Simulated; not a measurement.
## Electronic structure of GaAsCl (slab) in real space

Input

```
crystal:
  lattice:
    - [4.0241507464, 0.0, 0.0]
    - [-2.0120753732, 3.4850167751, 0.0]
    - [0.0, 0.0, 16.0876032305]
  atoms:
    - { symbol: Ga, position: [0.3333333333, 0.6666666667, 0.2851638721] }
    - { symbol: As, position: [0.6666666667, 0.3333333333, 0.2486386532] }
    - { symbol: Cl, position: [0.4444444444, 1.1111111111, 0.4150181198], spin: 1.0 }
basis:
  ecutwfc: 420
kpoints:
  mp_grid: { grid: [9, 9, 1] }
hamiltonian:
  xc: pbe
  pseudopotentials: { kind: paw, paw: { folder: soft_1 } }
  dispersion: d3bj
scf:
  occupations: { method: gaussian, width: 0.05 }
output:
  forces: true
  eigenvalues: true
  populations: true
  write_density: true
  write_potential: true
  elf: true
  volumetric_format: npy
magnetization:
  spin_polarized: true
relax:
  adjacent_minimum: "off"
  f_tol: 0.025
  max_steps: 16
  constraints: [{ sites: [0, 1] }, { sites: [2], fix: xy }]
efield:
  axis: 3
  dipole_correction: true
  ramp_width: 0.04
```

Launched as:

```sh
dft run input.yaml --threads 1 --pin off --max-ram 3072MiB --backend cpu --events-out ev --progress --plain --runs-dir out
```

The fields are those of the run's last geometry, not of the input's.

A point of a scan over the structure, not its minimum; not relaxed (largest force 1.0 eV/Å); PAW files of the earlier set (soft_1); spin-polarised.

Method: DFT PBE+D3(BJ), scalar-relativistic, plane waves, PAW.

In a PAW calculation such maps are meaningful between the atoms, not at the nuclei.

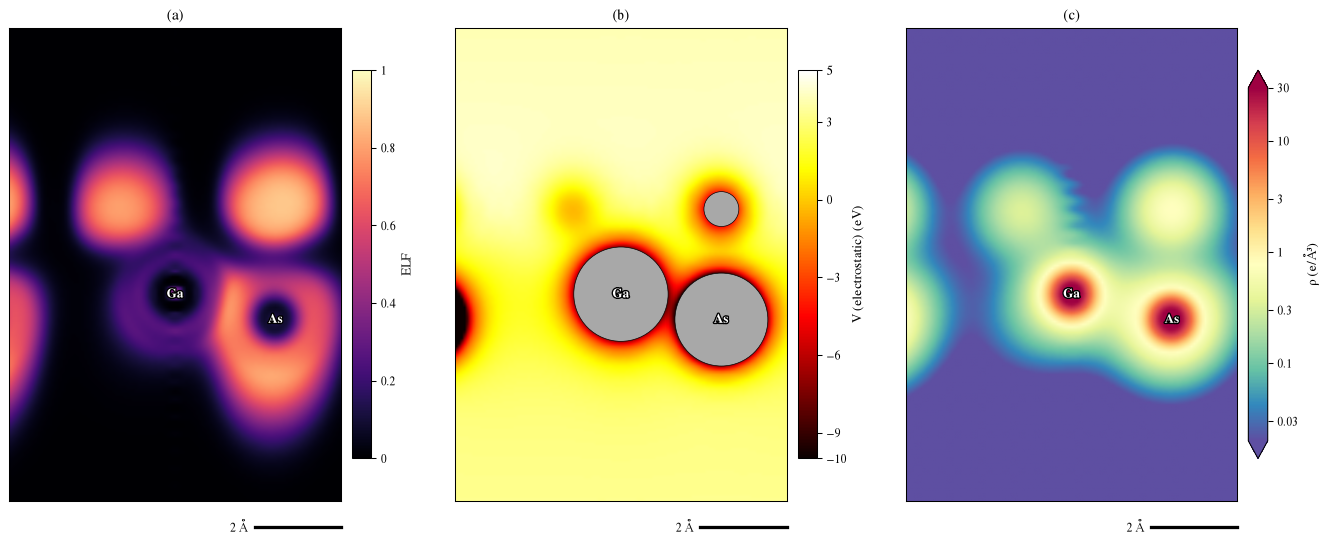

Figure 1. (a) ELF; (b) electrostatic potential (local pseudopotential plus Hartree) felt by an electron; (c) valence pseudo-density on the (110) plane of the calculation cell, a cut from vacuum to vacuum. Grey discs cover the atomic cores in the potential map.

Question: Describe what can be read from this map.

Answer: The plane passes through Ga and As nuclei. Atoms just off the plane (Cl, 0.9 Å away) can leave unmarked features too. Ga–As (2.40 Å): ρ is about 0.54 e/Å³ halfway; the ELF peaks at about 0.80 between the atoms. The density dies away to nearly zero in the vacuum. The ELF also peaks beside As and Cl, away from the bonds: lone-pair regions.

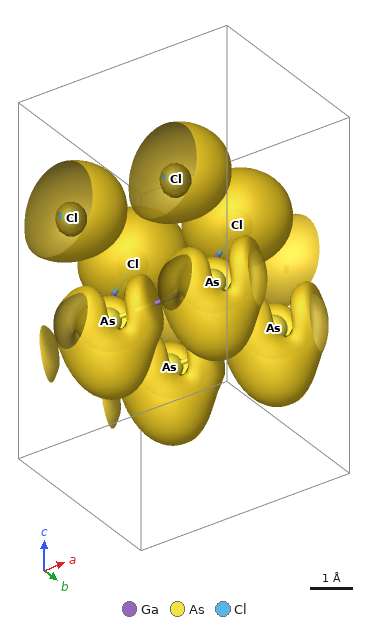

Figure 2. Isosurface of the electron localisation function at 0.65 (yellow), seen at an oblique angle. Only the valence region is drawn (cores and ρ < 0.01 e/Å³ removed). Sticks mark near contacts.

Question: What do the ELF domains correspond to?

Answer: The surface consists of one region on As in which the atom's valence shell and bonds are merged and one region wrapped around Cl (its valence shell), counted in one cell of 3 atoms. Counts are for one cell; the picture repeats the cell along the surface. Profiles from the grid: Ga–Cl (2.54 Å): the ELF peaks at about 0.85 in the valence shell of Cl, 0.8 Å from its nucleus, and is about 0.45 at the midpoint.

Question: Does the calculation make it a metal, or give it a gap?

Answer: It is gapless in this calculation (a metal or semimetal).
